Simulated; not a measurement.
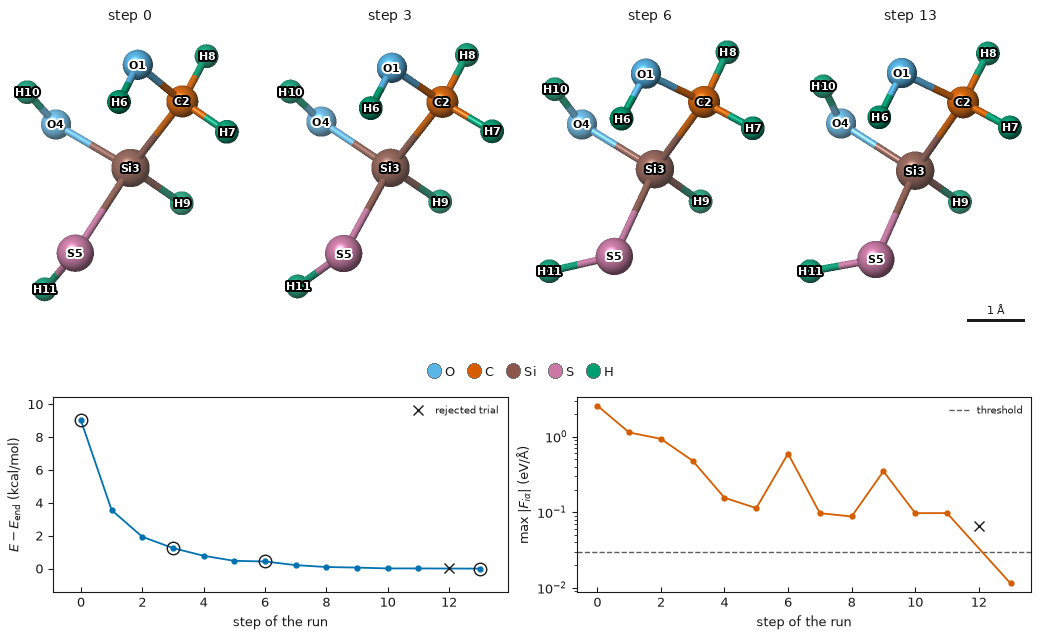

Frames of a relaxation of CH₆O₂SSi (coarse preliminary run), marked on the history of the run. The picture is a ball-and-stick view, seen from a free direction.

The start comes from a force field.

All numbers below come from RKS PBE-D4/def2-SVP. Set-up: force threshold 0.03 eV/Å; at most 200 steps.

### What happens along the run?

H6 moves most after the best rigid fit: 0.60 Å. Largest moves by element: H 0.60 Å, S 0.38 Å, O 0.36 Å, Si 0.14 Å, C 0.03 Å. Near-neighbour distances that change, for instance: Si3–O4 1.762 → 1.678 Å, C2–H7 1.066 → 1.117 Å, O1–C2 1.391 → 1.436 Å, S5–H11 1.320 → 1.362 Å. Bond angles that change, for instance: O1–C2–Si3 115.5° → 104.4°, C2–Si3–S5 108.9° → 101.2°, C2–Si3–O4 113.4° → 106.3°. Among other motions, groups turn about Si3–S5 by about 30°. The energy falls by 9.02 kcal/mol in 12 accepted moves (13 points after the start). The largest force component goes from 2.6 to 0.011 eV/Å. The line search rejected the trial step at point 12 of the run, counted from 0. From step 0 to 3: H6 moves most (0.22 Å), energy −7.77 kcal/mol. From step 3 to 6: H11 moves most (0.37 Å), energy −0.82 kcal/mol. From step 6 to 13: H10 moves most (0.21 Å), energy −0.43 kcal/mol.

```tsv
step	E − E(0), kcal/mol	largest force component, eV/Å	note
0	0.00	2.5755	
1	-5.46	1.1376	
2	-7.08	0.9366	
3	-7.77	0.4803	
4	-8.24	0.1556	
5	-8.54	0.1135	
6	-8.58	0.5973	
7	-8.80	0.0973	
8	-8.92	0.0879	
9	-8.95	0.3486	
10	-9.00	0.0974	
11	-9.00	0.0974	
12	-9.00	0.0663	rejected
13	-9.02	0.0114
```

The run behind this (11 atoms in its input) took 18 s of wall time on 4 threads of Arm Neoverse V2. The command was `dft run in.yaml --threads 4 --pin off --events-out ev --progress --plain --max-ram 10444MiB`. The host was shared, so the time is rough. The program was a development build.
